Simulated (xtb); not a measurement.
**One shape, several levels: C4H5B2F (nido-2,3,4,5-C4B2H6 (F for H, site c on B))**

We compute a comparison of 3 runs (GFN2-xTB, GFN0-xTB, GFN1-xTB) of C4H5B2F (nido-2,3,4,5-C4B2H6 (F for H, site c on B)). 

Program for the calculation: xtb 6.7.1.

10 further runs of the same task are left out: 10 set aside as unsound or not needed.

## (1) The system as given

The species is C4H5B2F (12 atoms), meant as a triplet with charge 0. The shape is that of a GFN2-xTB optimisation. That shape belongs to the parent species and isn't relaxed for this state.

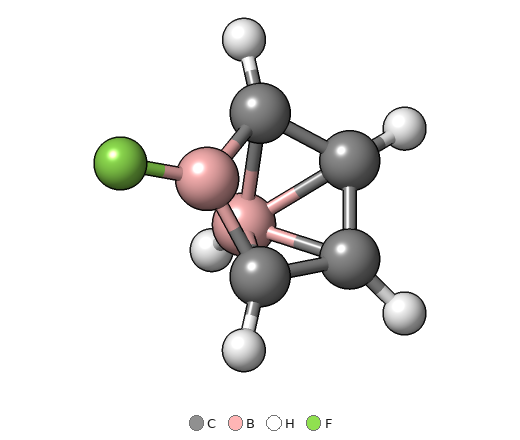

Viewed from a chosen angle; carbon grey, boron pink, hydrogen white, fluorine green.

## (2) Energy and forces at GFN2-xTB (run 1)

in.coord

```
$coord angs
    -0.8442700    -0.9353400    -0.0299400  C
    -1.0097100     0.3143600     0.6696700  C
     0.7446300     0.5968800    -0.8229400  C
    -0.0541800     1.2352900     0.1935700  C
     0.5951900    -0.2828100     0.6443600  B
     0.1134600    -0.7424200    -1.2076100  B
    -1.4232900    -1.7918500     0.2759300  H
    -1.6911600     0.4909800     1.4825100  H
     1.5962600     1.1195800    -1.2286600  H
     0.1057300     2.2233800     0.5865500  H
     1.3026000    -0.5696500     1.5114000  H
     0.5647500    -1.6584000    -2.0748400  F
$end
```

Run with:

```bash
$ xtb in.coord --grad --json -u 2 --gfn2 > xtb.out
```

Standard output:

```text
* xtb version 6.7.1
[...]
          :  # basis functions                  33          :
[...]
          :  # electrons                        34          :
[...]
          :  Hamiltonian                  GFN2-xTB          :
[...]
          :  net charge                          0          :
          :  unpaired electrons                  2          :
[...]
   *** convergence criteria satisfied after 17 iterations ***
[...]
         ::                     SUMMARY                     ::
         :::::::::::::::::::::::::::::::::::::::::::::::::::::
         :: total energy             -18.098210575099 Eh    ::
         :: gradient norm              0.182116371037 Eh/a0 ::
         :: HOMO-LUMO gap              0.399701184054 eV    ::
         ::.................................................::
         :: SCC energy               -18.328434484368 Eh    ::
         :: -> isotropic ES            0.065917419668 Eh    ::
         :: -> anisotropic ES          0.001353482686 Eh    ::
         :: -> anisotropic XC          0.003816822587 Eh    ::
         :: -> dispersion             -0.006992516776 Eh    ::
         :: repulsion energy           0.230223909269 Eh    ::
         :: add. restraining           0.000000000000 Eh    ::
         :: total charge               0.000000000611 e     ::
         :::::::::::::::::::::::::::::::::::::::::::::::::::::
[...]
        18        0.9996           -0.1678783              -4.5682 (HOMO)
        19        0.0004           -0.1531895              -4.1685 (LUMO)
[...]
          | TOTAL ENERGY              -18.098210575099 Eh   |
          | GRADIENT NORM               0.182116371037 Eh/α |
          | HOMO-LUMO GAP               0.399701184054 eV   |
           -------------------------------------------------
[...]
```

Standard error:

```text
normal termination of xtb
```

It took 0.04 s on 1 thread of Arm Neoverse N1, shared host.

## (3) Energy and gradient at GFN0-xTB (run 2)

geom.xyz

```xyz
12

C     -0.844270    -0.935340    -0.029940
C     -1.009710     0.314360     0.669670
C      0.744630     0.596880    -0.822940
C     -0.054180     1.235290     0.193570
B      0.595190    -0.282810     0.644360
B      0.113460    -0.742420    -1.207610
H     -1.423290    -1.791850     0.275930
H     -1.691160     0.490980     1.482510
H      1.596260     1.119580    -1.228660
H      0.105730     2.223380     0.586550
H      1.302600    -0.569650     1.511400
F      0.564750    -1.658400    -2.074840
```

Run with:

```bash
$ xtb geom.xyz --uhf 2 --grad --json --gfn 0 > xtb.out
```

Standard output:

```text
* xtb version 6.7.1
[...]
          :  # basis functions                  38          :
[...]
          :  # electrons                        34          :
[...]
 Zeroth order Hamiltonian       ...        0 min,  0.001 sec ( 15.437%)
[...]
         ::                     SUMMARY                     ::
         :::::::::::::::::::::::::::::::::::::::::::::::::::::
         :: total energy             -17.539196389323 Eh    ::
         :: gradient norm              0.161994274415 Eh/a0 ::
         :: HOMO-LUMO gap              1.480274757449 eV    ::
         ::.................................................::
         :: H0 energy                -17.675313007072 Eh    ::
         :: repulsion energy           0.260030995830 Eh    ::
         :: electrostat energy        -0.038179635849 Eh    ::
         :: -> Gsolv                   0.000000000000 Eh    ::
         ::    -> Gsasa                0.000000000000 Eh    ::
         ::    -> Gshift               0.000000000000 Eh    ::
         :: dispersion energy         -0.003393612665 Eh    ::
         :: short-range corr.         -0.082341129567 Eh    ::
         :: add. restraining           0.000000000000 Eh    ::
         :: total charge              -0.000000000000 e     ::
         :::::::::::::::::::::::::::::::::::::::::::::::::::::
[...]
        18        1.0000           -0.2232561              -6.0751 (HOMO)
        19                         -0.1688570              -4.5948 (LUMO)
[...]
          | TOTAL ENERGY              -17.539196389323 Eh   |
          | GRADIENT NORM               0.161994274415 Eh/α |
          | HOMO-LUMO GAP               1.480274757449 eV   |
           -------------------------------------------------
[...]
```

Standard error:

```text
normal termination of xtb
```

It took 0.034 s on 1 thread of Arm Neoverse N1, shared host.

## (4) Energy and gradient at GFN1-xTB (run 3)

mol.xyz

```xyz
12

C     -0.844270    -0.935340    -0.029940
C     -1.009710     0.314360     0.669670
C      0.744630     0.596880    -0.822940
C     -0.054180     1.235290     0.193570
B      0.595190    -0.282810     0.644360
B      0.113460    -0.742420    -1.207610
H     -1.423290    -1.791850     0.275930
H     -1.691160     0.490980     1.482510
H      1.596260     1.119580    -1.228660
H      0.105730     2.223380     0.586550
H      1.302600    -0.569650     1.511400
F      0.564750    -1.658400    -2.074840
```

Run with:

```bash
$ xtb --grad -u 2 --gfn 1 --parallel 1 -- mol.xyz > xtb.out
```

Standard output:

```text
* xtb version 6.7.1
[...]
          :  # basis functions                  38          :
[...]
          :  # electrons                        34          :
[...]
          :  Hamiltonian                  GFN1-xTB          :
[...]
          :  net charge                          0          :
          :  unpaired electrons                  2          :
[...]
   *** convergence criteria satisfied after 10 iterations ***
[...]
         ::                     SUMMARY                     ::
         :::::::::::::::::::::::::::::::::::::::::::::::::::::
         :: total energy             -18.899600823316 Eh    ::
         :: gradient norm              0.187079757850 Eh/a0 ::
         :: HOMO-LUMO gap              1.077654194965 eV    ::
         ::.................................................::
         :: SCC energy               -19.139704955187 Eh    ::
         :: -> electrostatic           0.022989915694 Eh    ::
         :: repulsion energy           0.244262352978 Eh    ::
         :: dispersion energy         -0.004158221107 Eh    ::
         :: halogen bond corr.         0.000000000000 Eh    ::
         :: add. restraining           0.000000000000 Eh    ::
         :: total charge               0.000000000001 e     ::
         :::::::::::::::::::::::::::::::::::::::::::::::::::::
[...]
        18        1.0000           -0.2048480              -5.5742 (HOMO)
        19                         -0.1652449              -4.4965 (LUMO)
[...]
          | TOTAL ENERGY              -18.899600823316 Eh   |
          | GRADIENT NORM               0.187079757850 Eh/α |
          | HOMO-LUMO GAP               1.077654194965 eV   |
           -------------------------------------------------
[...]
```

Standard error:

```text
normal termination of xtb
```

Wall time 0.038 s (1 thread of Arm Neoverse N1, shared host).

## (5) Overview of the runs

```csv
run,level,energy (Eh),dipole moment (D),HOMO energy (eV),LUMO energy (eV),wall time
1,GFN2-xTB,-18.098211,1.84,-4.57,-4.17,0.04 s
2,GFN0-xTB,-17.539196,2.95,-6.08,-4.59,0.034 s
3,GFN1-xTB,-18.899601,2.25,-5.57,-4.50,0.038 s
```

## (6) Summary of results

```
                          quantity          value
               run 3: total energy   -18.89960 Eh
              run 3: dipole moment         2.25 D
run 3: HOMO energy (partly filled)       -5.57 eV
                run 3: LUMO energy       -4.50 eV
          run 3: dispersion energy  -10.92 kJ/mol
   run 3: largest force on an atom     6.360 eV/Å
```

What this shows: The dipole moment (its size) runs from 1.84 D (GFN2-xTB) to 2.95 D (GFN0-xTB). Force-field and semi-empirical energies have zeros of their own, so their totals don't compare. All runs together took 0.11 s, the longest 0.04 s.
